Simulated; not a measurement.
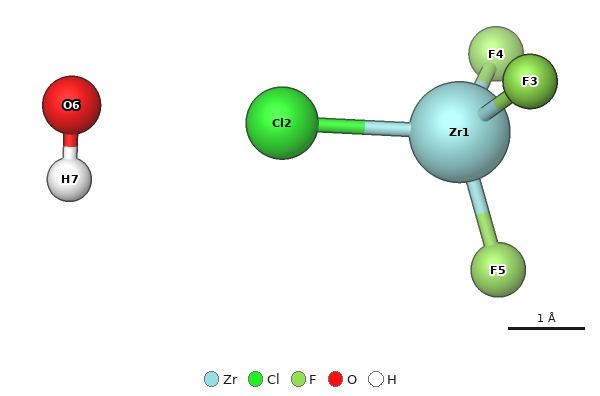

**Figure 1.** The starting structure (ball-and-stick view, seen at a tilt; atoms are numbered from 1 in the order of the input). Sticks mark near contacts. Bond lengths as drawn: Cl–Zr 2.37 Å, F–Zr 1.91 Å and H–O 0.99 Å.

Molecular dynamics, with input and output: ZrHClOF3 (part 1 of 3)

The run: molecular dynamics of ZrHClOF3, multiplicity 2. Method and program: UKS BLYP-D4/def2-SVP.

It belongs to a series of runs on one base structure; here: dynamics from the highest image of the converged band. Figures and captions count atoms from 1; the log counts them from 0 in places.

## The input
```yaml
crystal:
  periodic: [false, false, false]
  atoms:
    - { symbol: Zr, position_ang: [0.001292, 0.003086, -0.04383] }
    - { symbol: Cl, position_ang: [-0.017271, -0.025992, 2.328581] }
    - { symbol: F, position_ang: [1.800574, 0.008295, -0.686012] }
    - { symbol: F, position_ang: [-0.899379, 1.560431, -0.686783] }
    - { symbol: F, position_ang: [-0.891713, -1.549502, -0.709885] }
    - { symbol: O, position_ang: [0.012476, 0.019506, 5.151983] }
    - { symbol: H, position_ang: [-0.518479, -0.816922, 5.095144] }
magnetization:
  spin_polarized: true
  initial_magnetization: 1
basis:
  gaussian: { orbitals: def2-SVP }
hamiltonian:
  xc: blyp
  dispersion: d4
md:
  timestep: 0.5
  n_steps: 200
  ensemble: nve
  temperature: 100.0
  initial_velocities: maxwell_boltzmann
  seed: 4903
```

Run on 4 threads of Arm Neoverse V2, 24 GiB of memory available, shared host.

Launched with:
```bash
dft run input.yaml --threads 4 --pin off --max-ram 5120MiB --backend cpu --events-out ev --progress --plain --runs-dir out
```

## What the program printed
```
Engine: dft, aarch64-unknown-linux-gnu
Functional definition: BLYP
  parameter beta = 0.0042
  parameter a = 0.04918
  parameter b = 0.132
  parameter c = 0.2533
  parameter d = 0.349
  exchange = b88_x(beta = beta)
  correlation = lyp_c(a = a, b = b, c = c, d = d)
1118 factors; their error is unknown
mean field evaluation 1: about -23985.6282 eV, gradient 6.8e1 eV
mean field evaluation 2: about -23533.1659 eV, gradient 2.3e2 eV
mean field evaluation 4: about -23663.8175 eV, gradient 1.3e2 eV
mean field evaluation 8: about -24009.9371 eV, gradient 5.1e0 eV
mean field evaluation 16: about -24009.9995 eV, gradient 2.8e-2 eV
mean field evaluation 32: about -24009.9996 eV, gradient 3.4e-7 eV
mean field -24009.99958951 eV, -882.3512103521 hartree, gradient 3.4e-7 eV, S^2 0.751593; 3 other end points of the search recorded, 0 dependent functions left out
the calculation of the forces begins
reference -24010.00000984 eV, -882.3512257991 hartree; 33, 32 occupied and 77, 78 virtual orbitals, 1118 factors
md step     0: t =     0.00 fs  T =   100.0 K  F+E_penalty+E_count = -24010.27801317 eV  E_kin = 0.064630 eV  conserved = -24010.21338317 eV  (192 SCF iters)
these checks for a lower state are left out or cut short: starts, cluster_reference, orbital_swaps, neighbouring_geometries, increment
1118 factors; their error is unknown
mean field -24009.99740790 eV, -882.3511301795 hartree, gradient 3.6e-6 eV, S^2 0.751625; 0 other end points of the search recorded, 0 dependent functions left out
the calculation of the forces begins
reference -24009.99782882 eV, -882.3511456481 hartree; 33, 32 occupied and 77, 78 virtual orbitals, 1118 factors
md step     1: t =     0.50 fs  T =    96.9 K  F+E_penalty+E_count = -24010.27594627 eV  E_kin = 0.062632 eV  conserved = -24010.21331424 eV  (51 SCF iters, 3 dispersion substeps)
[... from here on the SCF iterations and repeated set-up lines of each step are left out, up to the last step ...]
md step     2: t =     1.00 fs  T =    89.6 K  F+E_penalty+E_count = -24010.27109490 eV  E_kin = 0.057907 eV  conserved = -24010.21318801 eV  (50 SCF iters, 3 dispersion substeps)
md step     3: t =     1.50 fs  T =    81.0 K  F+E_penalty+E_count = -24010.26538516 eV  E_kin = 0.052329 eV  conserved = -24010.21305650 eV  (50 SCF iters, 3 dispersion substeps)
md step     4: t =     2.00 fs  T =    74.1 K  F+E_penalty+E_count = -24010.26086265 eV  E_kin = 0.047899 eV  conserved = -24010.21296327 eV  (81 SCF iters, 3 dispersion substeps)
md step     5: t =     2.50 fs  T =    71.3 K  F+E_penalty+E_count = -24010.25899201 eV  E_kin = 0.046057 eV  conserved = -24010.21293482 eV  (77 SCF iters, 3 dispersion substeps)
md step     6: t =     3.00 fs  T =    73.1 K  F+E_penalty+E_count = -24010.26022245 eV  E_kin = 0.047244 eV  conserved = -24010.21297850 eV  (76 SCF iters, 3 dispersion substeps)
md step     7: t =     3.50 fs  T =    78.6 K  F+E_penalty+E_count = -24010.26386555 eV  E_kin = 0.050783 eV  conserved = -24010.21308251 eV  (79 SCF iters, 3 dispersion substeps)
md step     8: t =     4.00 fs  T =    85.2 K  F+E_penalty+E_count = -24010.26829073 eV  E_kin = 0.055075 eV  conserved = -24010.21321612 eV  (85 SCF iters, 3 dispersion substeps)
md step     9: t =     4.50 fs  T =    89.9 K  F+E_penalty+E_count = -24010.27142818 eV  E_kin = 0.058096 eV  conserved = -24010.21333258 eV  (89 SCF iters, 3 dispersion substeps)
md step    10: t =     5.00 fs  T =    90.0 K  F+E_penalty+E_count = -24010.27151546 eV  E_kin = 0.058135 eV  conserved = -24010.21338013 eV  (78 SCF iters, 3 dispersion substeps)
md step    11: t =     5.50 fs  T =    84.4 K  F+E_penalty+E_count = -24010.26789762 eV  E_kin = 0.054574 eV  conserved = -24010.21332409 eV  (51 SCF iters, 3 dispersion substeps)
md step    12: t =     6.00 fs  T =    74.8 K  F+E_penalty+E_count = -24010.26152854 eV  E_kin = 0.048354 eV  conserved = -24010.21317481 eV  (52 SCF iters, 3 dispersion substeps)
md step    13: t =     6.50 fs  T =    64.6 K  F+E_penalty+E_count = -24010.25476952 eV  E_kin = 0.041771 eV  conserved = -24010.21299859 eV  (51 SCF iters, 3 dispersion substeps)
md step    14: t =     7.00 fs  T =    58.0 K  F+E_penalty+E_count = -24010.25035086 eV  E_kin = 0.037461 eV  conserved = -24010.21289022 eV  (76 SCF iters, 3 dispersion substeps)
md step    15: t =     7.50 fs  T =    57.3 K  F+E_penalty+E_count = -24010.24993565 eV  E_kin = 0.037023 eV  conserved = -24010.21291313 eV  (76 SCF iters, 3 dispersion substeps)
md step    16: t =     8.00 fs  T =    62.1 K  F+E_penalty+E_count = -24010.25317422 eV  E_kin = 0.040121 eV  conserved = -24010.21305277 eV  (78 SCF iters, 3 dispersion substeps)
md step    17: t =     8.50 fs  T =    69.2 K  F+E_penalty+E_count = -24010.25791953 eV  E_kin = 0.044692 eV  conserved = -24010.21322783 eV  (51 SCF iters, 3 dispersion substeps)
md step    18: t =     9.00 fs  T =    74.4 K  F+E_penalty+E_count = -24010.26144586 eV  E_kin = 0.048098 eV  conserved = -24010.21334754 eV  (51 SCF iters, 3 dispersion substeps)
md step    19: t =     9.50 fs  T =    75.0 K  F+E_penalty+E_count = -24010.26183515 eV  E_kin = 0.048471 eV  conserved = -24010.21336411 eV  (51 SCF iters, 3 dispersion substeps)
md step    20: t =    10.00 fs  T =    70.3 K  F+E_penalty+E_count = -24010.25874288 eV  E_kin = 0.045457 eV  conserved = -24010.21328541 eV  (50 SCF iters, 3 dispersion substeps)
md step    21: t =    10.50 fs  T =    62.1 K  F+E_penalty+E_count = -24010.25331905 eV  E_kin = 0.040164 eV  conserved = -24010.21315532 eV  (51 SCF iters, 3 dispersion substeps)
md step    22: t =    11.00 fs  T =    53.4 K  F+E_penalty+E_count = -24010.24755399 eV  E_kin = 0.034528 eV  conserved = -24010.21302591 eV  (90 SCF iters, 3 dispersion substeps)
md step    23: t =    11.50 fs  T =    47.2 K  F+E_penalty+E_count = -24010.24346310 eV  E_kin = 0.030524 eV  conserved = -24010.21293922 eV  (90 SCF iters, 3 dispersion substeps)
md step    24: t =    12.00 fs  T =    45.6 K  F+E_penalty+E_count = -24010.24240936 eV  E_kin = 0.029490 eV  conserved = -24010.21291960 eV  (76 SCF iters, 3 dispersion substeps)
md step    25: t =    12.50 fs  T =    49.1 K  F+E_penalty+E_count = -24010.24470243 eV  E_kin = 0.031730 eV  conserved = -24010.21297221 eV  (84 SCF iters, 3 dispersion substeps)
md step    26: t =    13.00 fs  T =    56.4 K  F+E_penalty+E_count = -24010.24951279 eV  E_kin = 0.036430 eV  conserved = -24010.21308301 eV  (90 SCF iters, 3 dispersion substeps)
md step    27: t =    13.50 fs  T =    64.8 K  F+E_penalty+E_count = -24010.25510495 eV  E_kin = 0.041886 eV  conserved = -24010.21321899 eV  (54 SCF iters, 3 dispersion substeps)
md step    28: t =    14.00 fs  T =    71.2 K  F+E_penalty+E_count = -24010.25937587 eV  E_kin = 0.046044 eV  conserved = -24010.21333192 eV  (53 SCF iters, 3 dispersion substeps)
md step    29: t =    14.50 fs  T =    73.1 K  F+E_penalty+E_count = -24010.26062347 eV  E_kin = 0.047253 eV  conserved = -24010.21337029 eV  (52 SCF iters, 3 dispersion substeps)
md step    30: t =    15.00 fs  T =    69.7 K  F+E_penalty+E_count = -24010.25833640 eV  E_kin = 0.045033 eV  conserved = -24010.21330345 eV  (53 SCF iters, 3 dispersion substeps)
md step    31: t =    15.50 fs  T =    62.6 K  F+E_penalty+E_count = -24010.25363286 eV  E_kin = 0.040485 eV  conserved = -24010.21314834 eV  (55 SCF iters, 3 dispersion substeps)
md step    32: t =    16.00 fs  T =    55.7 K  F+E_penalty+E_count = -24010.24895755 eV  E_kin = 0.035980 eV  conserved = -24010.21297717 eV  (55 SCF iters, 3 dispersion substeps)
md step    33: t =    16.50 fs  T =    52.7 K  F+E_penalty+E_count = -24010.24695731 eV  E_kin = 0.034073 eV  conserved = -24010.21288465 eV  (83 SCF iters, 3 dispersion substeps)
md step    34: t =    17.00 fs  T =    55.9 K  F+E_penalty+E_count = -24010.24904980 eV  E_kin = 0.036123 eV  conserved = -24010.21292651 eV  (87 SCF iters, 3 dispersion substeps)
md step    35: t =    17.50 fs  T =    64.2 K  F+E_penalty+E_count = -24010.25459305 eV  E_kin = 0.041515 eV  conserved = -24010.21307821 eV  (83 SCF iters, 3 dispersion substeps)
md step    36: t =    18.00 fs  T =    74.3 K  F+E_penalty+E_count = -24010.26125049 eV  E_kin = 0.047997 eV  conserved = -24010.21325347 eV  (53 SCF iters, 3 dispersion substeps)
md step    37: t =    18.50 fs  T =    81.9 K  F+E_penalty+E_count = -24010.26628572 eV  E_kin = 0.052921 eV  conserved = -24010.21336429 eV  (53 SCF iters, 3 dispersion substeps)
md step    38: t =    19.00 fs  T =    84.4 K  F+E_penalty+E_count = -24010.26791147 eV  E_kin = 0.054542 eV  conserved = -24010.21336971 eV  (52 SCF iters, 3 dispersion substeps)
md step    39: t =    19.50 fs  T =    81.5 K  F+E_penalty+E_count = -24010.26595430 eV  E_kin = 0.052671 eV  conserved = -24010.21328344 eV  (51 SCF iters, 3 dispersion substeps)
md step    40: t =    20.00 fs  T =    75.1 K  F+E_penalty+E_count = -24010.26168426 eV  E_kin = 0.048532 eV  conserved = -24010.21315193 eV  (53 SCF iters, 3 dispersion substeps)
md step    41: t =    20.50 fs  T =    68.2 K  F+E_penalty+E_count = -24010.25711777 eV  E_kin = 0.044091 eV  conserved = -24010.21302682 eV  (52 SCF iters, 3 dispersion substeps)
md step    42: t =    21.00 fs  T =    63.8 K  F+E_penalty+E_count = -24010.25420491 eV  E_kin = 0.041257 eV  conserved = -24010.21294829 eV  (48 SCF iters, 3 dispersion substeps)
md step    43: t =    21.50 fs  T =    63.8 K  F+E_penalty+E_count = -24010.25418009 eV  E_kin = 0.041242 eV  conserved = -24010.21293841 eV  (47 SCF iters, 3 dispersion substeps)
md step    44: t =    22.00 fs  T =    68.4 K  F+E_penalty+E_count = -24010.25719880 eV  E_kin = 0.044199 eV  conserved = -24010.21299989 eV  (86 SCF iters, 3 dispersion substeps)
md step    45: t =    22.50 fs  T =    76.1 K  F+E_penalty+E_count = -24010.26229194 eV  E_kin = 0.049176 eV  conserved = -24010.21311621 eV  (50 SCF iters, 3 dispersion substeps)
md step    46: t =    23.00 fs  T =    84.2 K  F+E_penalty+E_count = -24010.26763943 eV  E_kin = 0.054387 eV  conserved = -24010.21325205 eV  (52 SCF iters, 3 dispersion substeps)
md step    47: t =    23.50 fs  T =    89.4 K  F+E_penalty+E_count = -24010.27114514 eV  E_kin = 0.057787 eV  conserved = -24010.21335777 eV  (85 SCF iters, 3 dispersion substeps)
md step    48: t =    24.00 fs  T =    89.5 K  F+E_penalty+E_count = -24010.27122456 eV  E_kin = 0.057842 eV  conserved = -24010.21338283 eV  (86 SCF iters, 3 dispersion substeps)
md step    49: t =    24.50 fs  T =    84.0 K  F+E_penalty+E_count = -24010.26757474 eV  E_kin = 0.054273 eV  conserved = -24010.21330133 eV  (49 SCF iters, 3 dispersion substeps)
md step    50: t =    25.00 fs  T =    74.9 K  F+E_penalty+E_count = -24010.26153781 eV  E_kin = 0.048400 eV  conserved = -24010.21313760 eV  (51 SCF iters, 3 dispersion substeps)
md step    51: t =    25.50 fs  T =    66.1 K  F+E_penalty+E_count = -24010.25568546 eV  E_kin = 0.042716 eV  conserved = -24010.21296967 eV  (54 SCF iters, 3 dispersion substeps)
md step    52: t =    26.00 fs  T =    61.5 K  F+E_penalty+E_count = -24010.25261089 eV  E_kin = 0.039720 eV  conserved = -24010.21289104 eV  (89 SCF iters, 3 dispersion substeps)
md step    53: t =    26.50 fs  T =    62.8 K  F+E_penalty+E_count = -24010.25351928 eV  E_kin = 0.040571 eV  conserved = -24010.21294842 eV  (90 SCF iters, 3 dispersion substeps)
md step    54: t =    27.00 fs  T =    68.7 K  F+E_penalty+E_count = -24010.25753189 eV  E_kin = 0.044425 eV  conserved = -24010.21310694 eV  (88 SCF iters, 3 dispersion substeps)
md step    55: t =    27.50 fs  T =    75.7 K  F+E_penalty+E_count = -24010.26220533 eV  E_kin = 0.048929 eV  conserved = -24010.21327631 eV  (53 SCF iters, 3 dispersion substeps)
md step    56: t =    28.00 fs  T =    79.7 K  F+E_penalty+E_count = -24010.26488909 eV  E_kin = 0.051517 eV  conserved = -24010.21337254 eV  (113 SCF iters, 3 dispersion substeps)
md step    57: t =    28.50 fs  T =    78.4 K  F+E_penalty+E_count = -24010.26401832 eV  E_kin = 0.050656 eV  conserved = -24010.21336222 eV  (53 SCF iters, 3 dispersion substeps)
md step    58: t =    29.00 fs  T =    71.8 K  F+E_penalty+E_count = -24010.25966580 eV  E_kin = 0.046401 eV  conserved = -24010.21326495 eV  (53 SCF iters, 3 dispersion substeps)
md step    59: t =    29.50 fs  T =    62.1 K  F+E_penalty+E_count = -24010.25327910 eV  E_kin = 0.040150 eV  conserved = -24010.21312935 eV  (90 SCF iters, 3 dispersion substeps)
md step    60: t =    30.00 fs  T =    52.5 K  F+E_penalty+E_count = -24010.24694492 eV  E_kin = 0.033939 eV  conserved = -24010.21300641 eV  (88 SCF iters, 3 dispersion substeps)
md step    61: t =    30.50 fs  T =    45.9 K  F+E_penalty+E_count = -24010.24258402 eV  E_kin = 0.029650 eV  conserved = -24010.21293408 eV  (50 SCF iters, 3 dispersion substeps)
md step    62: t =    31.00 fs  T =    43.9 K  F+E_penalty+E_count = -24010.24133428 eV  E_kin = 0.028402 eV  conserved = -24010.21293207 eV  (77 SCF iters, 3 dispersion substeps)
md step    63: t =    31.50 fs  T =    46.8 K  F+E_penalty+E_count = -24010.24322722 eV  E_kin = 0.030227 eV  conserved = -24010.21300058 eV  (88 SCF iters, 3 dispersion substeps)
md step    64: t =    32.00 fs  T =    52.7 K  F+E_penalty+E_count = -24010.24718397 eV  E_kin = 0.034063 eV  conserved = -24010.21312056 eV  (89 SCF iters, 3 dispersion substeps)
md step    65: t =    32.50 fs  T =    58.9 K  F+E_penalty+E_count = -24010.25132992 eV  E_kin = 0.038076 eV  conserved = -24010.21325441 eV  (84 SCF iters, 3 dispersion substeps)
md step    66: t =    33.00 fs  T =    62.3 K  F+E_penalty+E_count = -24010.25360464 eV  E_kin = 0.040253 eV  conserved = -24010.21335141 eV  (85 SCF iters, 3 dispersion substeps)
md step    67: t =    33.50 fs  T =    60.7 K  F+E_penalty+E_count = -24010.25256360 eV  E_kin = 0.039201 eV  conserved = -24010.21336263 eV  (50 SCF iters, 3 dispersion substeps)
md step    68: t =    34.00 fs  T =    53.9 K  F+E_penalty+E_count = -24010.24811896 eV  E_kin = 0.034851 eV  conserved = -24010.21326749 eV  (51 SCF iters, 3 dispersion substeps)
md step    69: t =    34.50 fs  T =    44.4 K  F+E_penalty+E_count = -24010.24181846 eV  E_kin = 0.028721 eV  conserved = -24010.21309795 eV  (49 SCF iters, 3 dispersion substeps)
md step    70: t =    35.00 fs  T =    36.2 K  F+E_penalty+E_count = -24010.23631534 eV  E_kin = 0.023378 eV  conserved = -24010.21293705 eV  (51 SCF iters, 3 dispersion substeps)
md step    71: t =    35.50 fs  T =    32.8 K  F+E_penalty+E_count = -24010.23408918 eV  E_kin = 0.021214 eV  conserved = -24010.21287567 eV  (50 SCF iters, 3 dispersion substeps)
md step    72: t =    36.00 fs  T =    35.8 K  F+E_penalty+E_count = -24010.23607992 eV  E_kin = 0.023129 eV  conserved = -24010.21295056 eV  (50 SCF iters, 3 dispersion substeps)
md step    73: t =    36.50 fs  T =    43.4 K  F+E_penalty+E_count = -24010.24114061 eV  E_kin = 0.028024 eV  conserved = -24010.21311688 eV  (51 SCF iters, 3 dispersion substeps)
md step    74: t =    37.00 fs  T =    51.7 K  F+E_penalty+E_count = -24010.24670530 eV  E_kin = 0.033424 eV  conserved = -24010.21328160 eV  (53 SCF iters, 3 dispersion substeps)
md step    75: t =    37.50 fs  T =    57.0 K  F+E_penalty+E_count = -24010.25019045 eV  E_kin = 0.036825 eV  conserved = -24010.21336576 eV  (52 SCF iters, 3 dispersion substeps)
md step    76: t =    38.00 fs  T =    57.1 K  F+E_penalty+E_count = -24010.25021616 eV  E_kin = 0.036873 eV  conserved = -24010.21334354 eV  (54 SCF iters, 3 dispersion substeps)
md step    77: t =    38.50 fs  T =    52.3 K  F+E_penalty+E_count = -24010.24704313 eV  E_kin = 0.033803 eV  conserved = -24010.21323990 eV  (52 SCF iters, 3 dispersion substeps)
md step    78: t =    39.00 fs  T =    45.1 K  F+E_penalty+E_count = -24010.24222475 eV  E_kin = 0.029120 eV  conserved = -24010.21310502 eV  (51 SCF iters, 3 dispersion substeps)
md step    79: t =    39.50 fs  T =    38.5 K  F+E_penalty+E_count = -24010.23784293 eV  E_kin = 0.024854 eV  conserved = -24010.21298870 eV  (52 SCF iters, 3 dispersion substeps)
md step    80: t =    40.00 fs  T =    35.3 K  F+E_penalty+E_count = -24010.23571814 eV  E_kin = 0.022791 eV  conserved = -24010.21292667 eV  (48 SCF iters, 3 dispersion substeps)
md step    81: t =    40.50 fs  T =    37.0 K  F+E_penalty+E_count = -24010.23682815 eV  E_kin = 0.023892 eV  conserved = -24010.21293593 eV  (49 SCF iters, 3 dispersion substeps)
md step    82: t =    41.00 fs  T =    43.3 K  F+E_penalty+E_count = -24010.24102655 eV  E_kin = 0.028012 eV  conserved = -24010.21301424 eV  (50 SCF iters, 3 dispersion substeps)
md step    83: t =    41.50 fs  T =    52.5 K  F+E_penalty+E_count = -24010.24708005 eV  E_kin = 0.033940 eV  conserved = -24010.21314011 eV  (51 SCF iters, 3 dispersion substeps)
md step    84: t =    42.00 fs  T =    61.5 K  F+E_penalty+E_count = -24010.25302265 eV  E_kin = 0.039749 eV  conserved = -24010.21327390 eV  (53 SCF iters, 3 dispersion substeps)
md step    85: t =    42.50 fs  T =    67.2 K  F+E_penalty+E_count = -24010.25679721 eV  E_kin = 0.043433 eV  conserved = -24010.21336415 eV  (54 SCF iters, 3 dispersion substeps)
md step    86: t =    43.00 fs  T =    67.6 K  F+E_penalty+E_count = -24010.25706544 eV  E_kin = 0.043701 eV  conserved = -24010.21336398 eV  (54 SCF iters, 3 dispersion substeps)
md step    87: t =    43.50 fs  T =    62.9 K  F+E_penalty+E_count = -24010.25391322 eV  E_kin = 0.040655 eV  conserved = -24010.21325835 eV  (53 SCF iters, 3 dispersion substeps)
md step    88: t =    44.00 fs  T =    55.6 K  F+E_penalty+E_count = -24010.24904243 eV  E_kin = 0.035956 eV  conserved = -24010.21308641 eV  (53 SCF iters, 3 dispersion substeps)
md step    89: t =    44.50 fs  T =    49.8 K  F+E_penalty+E_count = -24010.24513423 eV  E_kin = 0.032199 eV  conserved = -24010.21293506 eV  (46 SCF iters, 3 dispersion substeps)
md step    90: t =    45.00 fs  T =    48.9 K  F+E_penalty+E_count = -24010.24451633 eV  E_kin = 0.031625 eV  conserved = -24010.21289138 eV  (47 SCF iters, 3 dispersion substeps)
md step    91: t =    45.50 fs  T =    54.0 K  F+E_penalty+E_count = -24010.24785677 eV  E_kin = 0.034875 eV  conserved = -24010.21298216 eV  (51 SCF iters, 3 dispersion substeps)
md step    92: t =    46.00 fs  T =    62.8 K  F+E_penalty+E_count = -24010.25376489 eV  E_kin = 0.040611 eV  conserved = -24010.21315387 eV  (51 SCF iters, 3 dispersion substeps)
md step    93: t =    46.50 fs  T =    71.6 K  F+E_penalty+E_count = -24010.25958933 eV  E_kin = 0.046277 eV  conserved = -24010.21331217 eV  (54 SCF iters, 3 dispersion substeps)
md step    94: t =    47.00 fs  T =    76.5 K  F+E_penalty+E_count = -24010.26284200 eV  E_kin = 0.049458 eV  conserved = -24010.21338358 eV  (53 SCF iters, 3 dispersion substeps)
md step    95: t =    47.50 fs  T =    75.8 K  F+E_penalty+E_count = -24010.26233969 eV  E_kin = 0.048990 eV  conserved = -24010.21334942 eV  (54 SCF iters, 3 dispersion substeps)
md step    96: t =    48.00 fs  T =    70.1 K  F+E_penalty+E_count = -24010.25853272 eV  E_kin = 0.045294 eV  conserved = -24010.21323915 eV  (110 SCF iters, 3 dispersion substeps)
md step    97: t =    48.50 fs  T =    61.9 K  F+E_penalty+E_count = -24010.25308459 eV  E_kin = 0.039981 eV  conserved = -24010.21310393 eV  (57 SCF iters, 3 dispersion substeps)
md step    98: t =    49.00 fs  T =    54.3 K  F+E_penalty+E_count = -24010.24808854 eV  E_kin = 0.035096 eV  conserved = -24010.21299221 eV  (54 SCF iters, 3 dispersion substeps)
md step    99: t =    49.50 fs  T =    50.1 K  F+E_penalty+E_count = -24010.24529623 eV  E_kin = 0.032359 eV  conserved = -24010.21293743 eV  (54 SCF iters, 3 dispersion substeps)
md step   100: t =    50.00 fs  T =    50.5 K  F+E_penalty+E_count = -24010.24557182 eV  E_kin = 0.032617 eV  conserved = -24010.21295437 eV  (53 SCF iters, 3 dispersion substeps)
```

Timing: the BLYP-D4/def2-SVP dynamics run behind this (7 atoms in its input) took 12 min of wall time on 4 threads of Arm Neoverse V2. The machine was shared, so the time is rough. The program was a development build.
